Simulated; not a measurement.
## Co3O2: single-point calculation

System: Co3O2 (5 atoms in the cell).
Method: DFT PBE, scalar-relativistic, plane waves, PAW, spin-polarised.

The structure was built on a prototype by a generator; it need not be a known phase. It belongs to a series of runs on one base structure; here: anti-A-type sesquioxide type (P-3m1, No. 164). Figures and captions count atoms from 1; the log counts them from 0 in places.

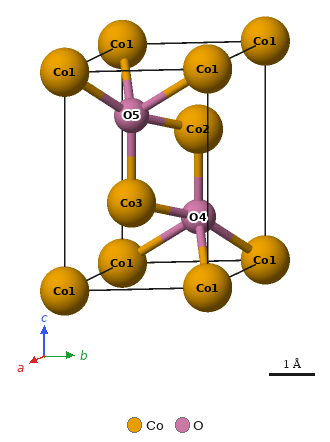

Figure 1. The structure as given in the input (ball-and-stick view of the cell of the calculation, seen at an oblique angle; atoms are numbered from 1 in the order of the input). Near neighbours in the crystal (not all of them lie inside the picture): Co has 6 O at 2.21 Å; Co has 4 O at 1.93 to 1.99 Å; O has 7 Co at 1.93 to 2.21 Å.

The input:
```yaml
crystal:
  lattice:
    - [3.2007247426, 0.0, 0.0]
    - [-1.6003623713, 2.7719089376, 0.0]
    - [0.0, 0.0, 4.9798077848]
  atoms:
    - { symbol: Co, position: [0.0, 0.0, 0.0], spin: 3.0 }
    - { symbol: Co, position: [0.3333333333, 0.6666666667, 0.645], spin: 3.0 }
    - { symbol: Co, position: [0.6666666667, 0.3333333333, 0.355], spin: 3.0 }
    - { symbol: O, position: [0.3333333333, 0.6666666667, 0.245] }
    - { symbol: O, position: [0.6666666667, 0.3333333333, 0.755] }
basis:
  ecutwfc: 420
kpoints:
  mp_grid: { grid: [6, 6, 4] }
hamiltonian:
  xc: pbe
scf:
  occupations: { method: gaussian, width: 0.1 }
  lower_state_search: "off"
output:
  forces: true
  stress: true
  eigenvalues: true
  populations: true
magnetization:
  spin_polarized: true
```

Hardware: 1 thread of Intel Xeon (Granite Rapids), 192 GiB of memory available, shared host.

Launched with:
```bash
dft run input.yaml --threads 1 --pin off --max-ram 2560MiB --backend cpu --events-out ev --progress --plain --runs-dir out
```

What the program printed:
```
Engine: dft, x86_64-unknown-linux-gnu
Pseudopotentials: kind: paw
Pseudopotential: Co, paw, valence charge 17, recommended cutoff 420 eV (normal), Co.paw
Pseudopotential: O, paw, valence charge 6, recommended cutoff 420 eV (normal), O.paw
Functional definition: PBE
  parameter kappa = 0.804
  parameter beta = 0.06672455060314922
  exchange = pbe_x(kappa = kappa, mu = beta*pi^2/3)
  correlation = pbe_c(beta = beta)
Crystal: 5 atoms, lattice volume = 44.181 Å³
Basis set: ecut = 420 eV, 881 PW (Γ), exchange–correlation on 48×48×72 points (8 copies of the dense FFT grid, shifted against one another)
Bands: 44, of which v1, the nominal top of the filled ones, is band 32 counted from 1 (31 counted from 0)
Symmetry: 12 space group operations
Space group: P-3m1 (ITA 164), of the structure as read, at distance tolerance 3.5e-5 Å
Magnetic group: BNS 164.85 (UNI 1315), of the structure as read, at distance tolerance 3.5e-5 Å
k-points: 24 of 144
Non-local potential: Co, projectors of the file, l = 0: 3, l = 1: 2, l = 2: 3, l = 3: 1
Non-local potential: O, projectors of the file, l = 0: 2, l = 1: 2, l = 2: 1
PAW form: soft (Blöchl's): semilocal exchange-correlation on the pseudo side does not see the compensation charge
PAW one-centre angular grid: Co, 590 points (default); XC on 64 Gauss nodes
PAW one-centre angular grid: O, 110 points (default); XC on 64 Gauss nodes
Initial density: superposition of atomic densities (chi_scale 0.1, normalization cell, long waves kept (reshape's long-wave potential 0.05 eV rms))
Starting moments: Σ|m| = 9 μB on 3 of 5 sites
Initial wavefunctions: pseudopotential atomic-orbital guess
Functional: x = pbe(κ = 0.804, μ = 0.2195149727645171), c = pbe(β = 0.06672455060314922)
SCF iter   1: F=—  HF=-16513.412313 eV  |F-HF|=—  |Δ(HF+E_count)|=         —  Δρ=3.53e-1 (↑9.63e-2 ↓3.53e-1)  dr2=5.25e1  dr2_m=1.23e1  M=4.363 μB ∫|m|=4.373 μB  β_m=0.30  ethr=3.10e-3  ⟨swp⟩=5.9  Hψ=7364  notcnv=0  defer=11
preconditioner: auto → Kerker (q_TF=auto, 2.895 Å⁻¹)  [metal: Δε(μ)=0.032 eV  Ē_g=13.107 eV  σ=0.100 eV  W_gap=0.18  n_scr=22 (ndim 8)  ℏωp=34.9 eV  f_vac=0.000  D(μ)=4.42/eV (n_scr^D=54)]
spin=Collinear: Kerker preconditioning applied to the charge; magnetization (m = ρ↑ − ρ↓) channel mixes plain (no charge-response kernel on spin).
SCF iter   2: F=—  HF=-16507.359580 eV  |F-HF|=—  |Δ(HF+E_count)|=    6.05e0  Δρ=1.13e-1 (↑8.20e-2 ↓1.13e-1)  dr2=6.38e0  dr2_m=2.47e0  M=7.211 μB ∫|m|=7.269 μB  β_m=0.30  ethr=3.10e-3  ⟨swp⟩=3.1  Hψ=4769  notcnv=0  defer=216
Mixer restart at iter 2: flushing history
spin-set hold released at iteration 2 (the charge has settled, or the pull on large starting moments outlasts its swing): the magnetisation degrees of freedom join the quasi-Newton model from the next iteration; the mixer history was flushed
SCF iter   3: F=—  HF=-16508.025617 eV  |F-HF|=—  |Δ(HF+E_count)|=   6.66e-1  Δρ=2.51e-1 (↑5.90e-2 ↓2.51e-1)  dr2=2.63e1  dr2_m=6.27e0  M=7.032 μB ∫|m|=7.074 μB  β_m=0.15  ethr=3.10e-3  ⟨swp⟩=2.1  Hψ=3467  notcnv=0  defer=193  recentre
SCF iter   4: F=—  HF=-16507.313007 eV  |F-HF|=—  |Δ(HF+E_count)|=   7.13e-1  Δρ=9.98e-2 (↑6.25e-2 ↓9.98e-2)  dr2=4.97e0  dr2_m=1.75e0  M=7.170 μB ∫|m|=7.237 μB  β_m=0.03  ethr=3.10e-3  ⟨swp⟩=2.1  Hψ=3125  notcnv=0  defer=194
SCF iter   5: F=—  HF=-16507.242972 eV  |F-HF|=—  |Δ(HF+E_count)|=   7.00e-2  Δρ=5.50e-2 (↑5.50e-2 ↓5.01e-2)  dr2=5.28e-1  dr2_m=8.93e-1  M=7.141 μB ∫|m|=7.209 μB  β_m=0.11  ethr=3.10e-3  ⟨swp⟩=1.9  Hψ=2494  notcnv=0  defer=194
SCF iter   6: F=—  HF=-16507.365685 eV  |F-HF|=—  |Δ(HF+E_count)|=   1.23e-1  Δρ=5.52e-2 (↑3.49e-2 ↓5.52e-2)  dr2=1.85e0  dr2_m=4.24e-1  M=7.189 μB ∫|m|=7.287 μB  β_m=0.15  ethr=8.39e-4  ⟨swp⟩=2.1  Hψ=2994  notcnv=0  defer=194
SCF iter   7: F=—  HF=-16507.359572 eV  |F-HF|=—  |Δ(HF+E_count)|=   6.11e-3  Δρ=1.05e-2 (↑6.19e-3 ↓1.05e-2)  dr2=3.82e-2  dr2_m=1.01e-2  M=7.124 μB ∫|m|=7.250 μB  β_m=0.51  ethr=8.39e-4  ⟨swp⟩=2.0  Hψ=3285  notcnv=0  defer=196
SCF iter   8: F=—  HF=-16507.376363 eV  |F-HF|=—  |Δ(HF+E_count)|=   1.68e-2  Δρ=1.06e-2 (↑3.63e-3 ↓1.06e-2)  dr2=2.83e-2  dr2_m=1.12e-2  M=7.139 μB ∫|m|=7.271 μB  β_m=0.72  ethr=6.06e-5  ⟨swp⟩=2.4  Hψ=3375  notcnv=0  defer=193
SCF iter   9: F=—  HF=-16507.385042 eV  |F-HF|=—  |Δ(HF+E_count)|=   8.68e-3  Δρ=2.04e-2 (↑2.07e-3 ↓2.04e-2)  dr2=1.73e-1  dr2_m=4.31e-2  M=7.125 μB ∫|m|=7.259 μB  β_m=0.67  ethr=4.49e-5  ⟨swp⟩=2.0  Hψ=3054  notcnv=0  defer=193  recentre
SCF iter  10: F=—  HF=-16507.383823 eV  |F-HF|=—  |Δ(HF+E_count)|=   1.22e-3  Δρ=6.73e-3 (↑9.12e-4 ↓6.73e-3)  dr2=1.68e-2  dr2_m=5.20e-3  M=7.136 μB ∫|m|=7.273 μB  β_m=0.83  ethr=4.49e-5  ⟨swp⟩=1.9  Hψ=2107  notcnv=0  defer=193
SCF iter  11: F=—  HF=-16507.386384 eV  |F-HF|=—  |Δ(HF+E_count)|=   2.56e-3  Δρ=5.87e-3 (↑6.37e-4 ↓5.87e-3)  dr2=1.43e-2  dr2_m=3.40e-3  M=7.145 μB ∫|m|=7.286 μB  β_m=0.92  ethr=2.66e-5  ⟨swp⟩=1.1  Hψ=1991  notcnv=0  defer=193
SCF iter  12: F=—  HF=-16507.386721 eV  |F-HF|=—  |Δ(HF+E_count)|=   3.37e-4  Δρ=6.58e-3 (↑4.48e-4 ↓6.58e-3)  dr2=1.99e-2  dr2_m=3.89e-3  M=7.147 μB ∫|m|=7.289 μB  β_m=0.96  ethr=2.26e-5  ⟨swp⟩=1.0  Hψ=2129  notcnv=0  defer=193
SCF iter  13: F=—  HF=-16507.386130 eV  |F-HF|=—  |Δ(HF+E_count)|=   5.91e-4  Δρ=5.03e-4 (↑2.81e-4 ↓5.03e-4)  dr2=1.44e-4  dr2_m=1.54e-5  M=7.147 μB ∫|m|=7.287 μB  β_m=0.80  ethr=2.26e-5  ⟨swp⟩=1.0  Hψ=1919  notcnv=0  defer=193
SCF iter  14: F=—  HF=-16507.386126 eV  |F-HF|=—  |Δ(HF+E_count)|=   3.86e-6  Δρ=3.85e-4 (↑1.41e-4 ↓3.85e-4)  dr2=9.22e-5  dr2_m=7.08e-6  M=7.144 μB ∫|m|=7.285 μB  β_m=0.78  ethr=2.28e-7  ⟨swp⟩=2.0  Hψ=2673  notcnv=0  defer=193
SCF iter  15: F=—  HF=-16507.386135 eV  |F-HF|=—  |Δ(HF+E_count)|=   9.04e-6  Δρ=1.92e-4 (↑2.17e-5 ↓1.92e-4)  dr2=1.65e-5  dr2_m=3.68e-6  M=7.145 μB ∫|m|=7.286 μB  β_m=0.89  ethr=1.46e-7  ⟨swp⟩=1.0  Hψ=1924  notcnv=0  defer=193
SCF iter  16: F=—  HF=-16507.386136 eV  |F-HF|=—  |Δ(HF+E_count)|=   6.09e-7  Δρ=1.43e-4 (↑2.44e-5 ↓1.43e-4)  dr2=1.07e-5  dr2_m=1.66e-6  M=7.145 μB ∫|m|=7.286 μB  β_m=0.88  ethr=2.63e-8  ⟨swp⟩=1.0  Hψ=1919  notcnv=0  defer=193
SCF iter  17: F=—  HF=-16507.386136 eV  |F-HF|=—  |Δ(HF+E_count)|=   3.33e-7  Δρ=2.04e-5 (↑1.07e-5 ↓2.04e-5)  dr2=1.72e-7  dr2_m=3.10e-8  M=7.145 μB ∫|m|=7.286 μB  β_m=0.78  ethr=1.70e-8  ⟨swp⟩=1.0  Hψ=1919  notcnv=0  defer=193
SCF iter  18: F=-16507.386136 eV  HF=-16507.386136 eV  |F-HF|=3.58e-9  |Δ(HF+E_count)|=   1.95e-8  Δρ=5.52e-6 (↑2.20e-6 ↓5.52e-6)  dr2=9.54e-9  dr2_m=2.49e-9  M=7.145 μB ∫|m|=7.286 μB  ethr=1.59e-10  ⟨swp⟩=10.0  Hψ=9191  notcnv=0
SCF 1 converged in 18 iterations: F = -16507.386136 eV  dr2 = 9.54e-9
  greatest PAW one-centre occupation: 1.004 electrons in one spin orbital (limit 2), on the Co atom at site 0 (counted from 0), in its partial waves of l = 1
```

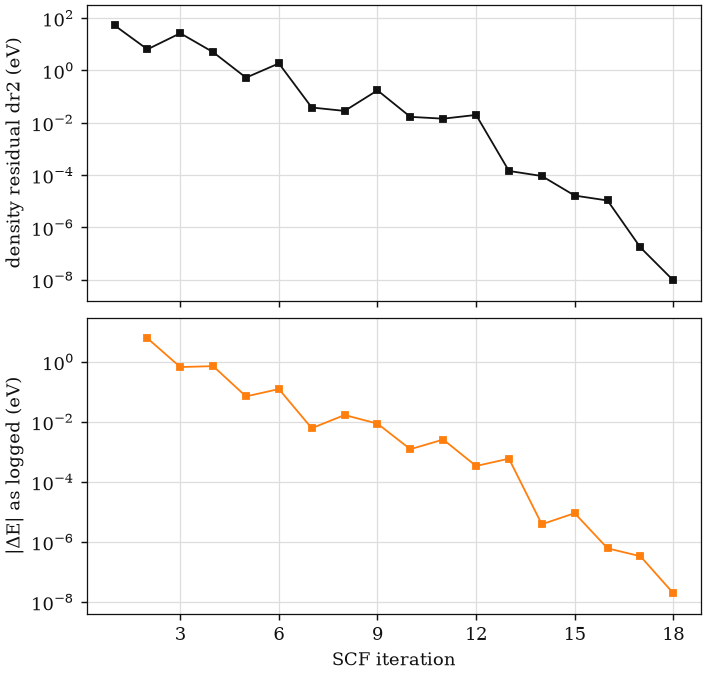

Figure 2. Convergence of the self-consistent field: density residual dr2 and size of the energy change against the SCF iteration. The residual falls unevenly and jumps up by a factor of two or more 3 times on the way down.

```
SCF converged after 18 iterations
Magnetization: 7.1453 μB (35.0727 up, 27.9273 down)
Absolute magnetization: 7.2859 μB (∫|ρ↑−ρ↓|, with the PAW one-centre terms)
Spin contamination: 0.0525 ħ² per cell (⟨S²⟩ above its minimum at these occupations)
Per-site moments (μB) at R_I (Å): [(2.1474502609534465, 0.9134252243276305), (2.023889213304524, 0.7950600485587803), (2.0238892133045243, 0.7950600485587803), (0.34622859925848315, 0.7950600485587803), (0.34622859925848337, 0.7950600485587803)]
Free energy (F): -16507.386136 eV
Harris-Foulkes:  -16507.386136 eV  (|F-HF|=3.58e-9)
Internal energy: -16507.356479 eV  (E = F + TS)
E sigma→0 (E₀):  -16507.371307 eV
Entropy (-TS):   -0.029657 eV (-5.931 meV/atom)
Fermi energy:    18.025122 eV
--- Per-component energies (eV) ---
  E_band       = -714.391440
  E_kinetic    = 1709.384672
  E_local      = -9558.302496  (includes V_loc(G=0)·N_el)
  E_nonlocal   = 1502.029605
  E_hartree    = 4001.378904
  E_xc         = -619.896539
  E_vxc        = -798.055062  (∫ρ·V_xc dr)
  E_paw        = -4883.516519  (= ΣΔE_a)
  E_vpaw       = -1572.219279  (= ΣTr[D̂ρ^β])
  E_aug_tail   = 0.005289  (compensation charges beyond the density's cutoff)
  E_ewald      = -8658.439395
  E_smearing   = -0.029657  (= −TS)
  E_closure    = 0.000000  (closes the sum)
  Σ components = -16507.386136   (vs F -16507.386136, Δ=0.00e0)
--- Forces (eV/Å), atoms counted from 1 ---
  atom   1  Co     0.00000000     0.00000000     0.00000000
  atom   2  Co     0.00000000     0.00000000     1.02411057
  atom   3  Co    -0.00000000    -0.00000000    -1.02411057
  atom   4  O     -0.00000000     0.00000000    -1.58677212
  atom   5  O      0.00000000    -0.00000000     1.58677212
  max |Σ_I F_I| component: 2.22e-16 eV/Å
--- Stress (GPa, compression-positive) ---
       39.105489       0.000000       0.000000
        0.000000      39.105489      -0.000000
        0.000000      -0.000000      43.093801
  P = ⅓ Tr σ = 40.4349 GPa (404.349 kbar)
--- Band table (eV; the first three rows and the last of 48) ---
  k-point 0 ↑: bands = ["-78.6690", "-78.6070", "-78.3912", "-42.0589", "-42.0589", "-41.9707", "-41.9466", "-41.9466", "-41.8527", "-41.7152", "-41.7152", "-41.6923", "-4.0849", "-3.2233", "8.6940", "10.0349", "10.0349", "10.1890", "10.1890", "11.0403", "13.5314", "13.5314", "15.0092", "15.3932", "15.3932", "15.6926", "15.8508", "15.8508", "16.0114", "16.0114", "16.3930", "17.2050", "17.2050", "17.2283", "17.9499", "17.9499", "20.7934", "23.8374", "28.9976", "28.9976", "31.1405", "31.1405", "32.0601", "33.6562"]
  k-point 1 ↑: bands = ["-78.6686", "-78.6075", "-78.3911", "-42.0598", "-42.0598", "-41.9773", "-41.9451", "-41.9451", "-41.8387", "-41.7157", "-41.7157", "-41.6997", "-3.9617", "-3.3514", "8.6988", "9.7986", "9.7986", "10.4450", "10.4450", "10.7478", "13.7510", "13.7510", "14.9753", "14.9753", "15.0964", "15.3808", "15.3808", "15.9148", "16.5401", "16.5911", "16.5911", "17.3989", "17.3989", "17.6548", "17.9030", "17.9030", "20.1754", "24.2788", "28.5528", "28.5528", "30.6639", "30.9124", "30.9124", "33.7934"]
  k-point 2 ↑: bands = ["-78.6682", "-78.6081", "-78.3910", "-42.0607", "-42.0607", "-41.9831", "-41.9437", "-41.9437", "-41.8243", "-41.7162", "-41.7162", "-41.7084", "-3.6791", "-3.6391", "8.7171", "9.6800", "9.6800", "10.4702", "10.5837", "10.5837", "14.1892", "14.1892", "14.4576", "14.4576", "15.1037", "15.1037", "15.4676", "15.4718", "16.8771", "16.8771", "17.2092", "17.6134", "17.6134", "17.8189", "17.8189", "18.3013", "19.2112", "24.7834", "28.1567", "28.1567", "29.4176", "30.7422", "30.7422", "33.8693"]
  k-point 23 ↓: bands = ["-76.0895", "-76.0895", "-75.7902", "-39.6013", "-39.6013", "-39.6000", "-39.4114", "-39.3874", "-39.3874", "-39.1904", "-39.1705", "-39.1705", "-2.5264", "-2.5264", "9.7416", "9.7416", "9.9572", "10.6627", "11.6140", "11.6140", "15.0130", "15.7781", "16.0390", "16.0390", "16.4337", "17.9727", "18.0264", "18.0264", "18.1362", "18.1362", "18.4816", "18.4816", "19.3181", "19.3181", "19.5762", "24.5470", "24.5470", "24.6639", "24.7227", "26.5926", "26.5926", "31.3426", "31.7609", "35.4345"]
--- Löwdin populations: 5 sites ---
  site symbol       q [e]    m [muB]
     0     Co     16.2413     2.1522
     1     Co     16.2560     2.0705
     2     Co     16.2560     2.0705
     3      O      6.8668     0.4642
     4      O      6.8668     0.4642
  spilling = 0.008145 (of n_electrons = 63.000000)
```

File populations.tsv:
```
# site	symbol	l	j	q_up	q_dn
# orbitals = lowdin
# n_electrons = 63.000000
# spilling = 0.008145
0	Co	0_3S	-	0.995127	0.995177
0	Co	0_4S	-	0.253729	0.257964
0	Co	1_3P	-	2.998291	2.997728
0	Co	2_3D	-	4.949603	2.793668
1	Co	0_3S	-	0.992478	0.992547
1	Co	0_4S	-	0.256355	0.257258
1	Co	1_3P	-	2.998111	2.997146
1	Co	2_3D	-	4.916328	2.845792
2	Co	0_3S	-	0.992478	0.992547
2	Co	0_4S	-	0.256355	0.257258
2	Co	1_3P	-	2.998111	2.997146
2	Co	2_3D	-	4.916328	2.845792
3	O	0_2S	-	0.934042	0.889203
3	O	1_2P	-	2.731474	2.312066
4	O	0_2S	-	0.934042	0.889203
4	O	1_2P	-	2.731474	2.312066
```

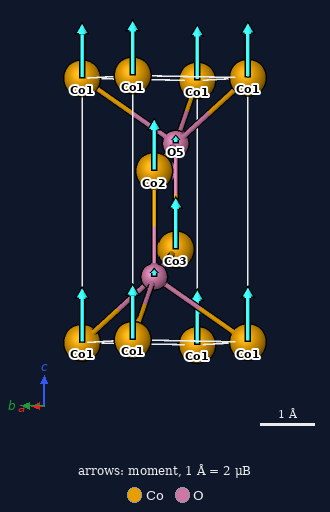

Figure 3. Magnetic moments of the sites as teal arrows (ball-and-stick view of the cell of the calculation, seen at an oblique angle; atoms are numbered from 1 in the order of the input); small moments hardly show. The run is collinear, so the axis drawn is arbitrary. Site moments: Co1 (2.15 μB); Co2, Co3 (2.02 μB); O4, O5 (0.35 μB). They are counted near the atoms and needn't add up to the moment of the cell.

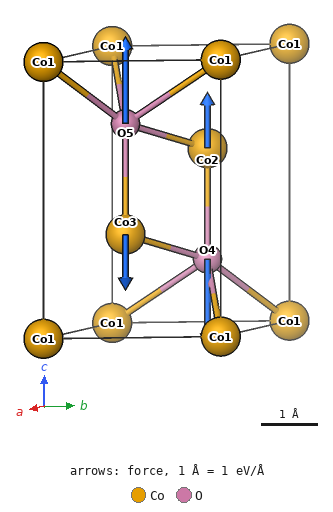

Figure 4. Forces on the atoms as blue arrows (ball-and-stick view of the cell of the calculation, seen at an oblique angle; atoms are numbered from 1 in the order of the input). The largest act on O4, O5 (1.59 eV/Å); Co2, Co3 (1.02 eV/Å). The geometry is not a stationary point of this energy.

Results in brief:

| quantity | value |
| --- | --- |
| outcome | converged |
| space group (tolerance 0.01 Å) | P-3m1 (164) |
| electrons treated | 63 |
| free energy | −16507.3861 eV |
| Fermi energy | 18.025 eV |
| gap on the k-point mesh | none (metallic) |
| net moment of the cell | 7.15 μB |
| integrated absolute moment | 7.29 μB |
| pressure | 40.43 GPa |
| largest force (length of the vector) | 1.587 eV/Å |
| wall time | 4.6 s |
| peak memory | 0.41 GiB |

Notes:

The cell is under a pressure of 40 GPa at this level, so it is not at its equilibrium volume.
